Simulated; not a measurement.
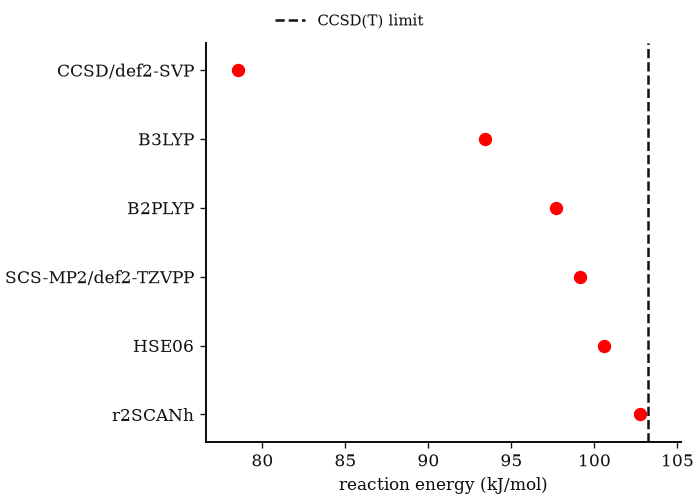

Electronic reaction energy of C₂H₇FSSi (C[SiH](S)CF) + GaH₂SOBr ([OH][Ga]([SH])[Br]) → CH₄BrGaOS (C[O][Ga]([SH])[Br]) + CH₅FSSi (FC[SiH2]S) (SMILES in brackets) at several levels (functionals in def2-TZVPP unless a basis is named), isolated molecules at PBE0-D4 triple-zeta geometries, minima by their frequencies, no zero-point or thermal terms. The line is frozen-core CCSD(T) at the basis limit (MP2 extrapolated from triple and quadruple zeta, plus CCSD(T) less MP2 in a smaller set). B2PLYP holds a correlation term that converges slowly with the basis, so part of the distance to the limit is basis error. No dispersion term is added to B2PLYP. The distance of CCSD/def2-SVP and SCS-MP2/def2-TZVPP to the limit includes basis error.

Q: What do zero-point energy and temperature add?

A: Zero-point change −1.1 kJ/mol; at 298.15 K and 1 bar the CCSD(T) limit plus thermal terms gives an enthalpy of reaction of 101.8 and a free energy of 100.1 kJ/mol (harmonic PBE0-D4 modes, ideal gas).

Q: Give the values.

A:
```csv
level,kJ/mol,less CCSD(T) limit
CCSD/def2-SVP,78.6,−24.7
B3LYP,93.4,−9.8
B2PLYP,97.7,−5.6
SCS-MP2/def2-TZVPP,99.1,−4.1
HSE06,100.6,−2.7
r2SCANh,102.7,−0.5
CCSD(T) limit,103.3,0.0
```

Known limits of this run: no scalar relativity up to krypton; outer-core shells are correlated without core-valence functions, which makes the correlated values less sure; one conformer of each flexible molecule.
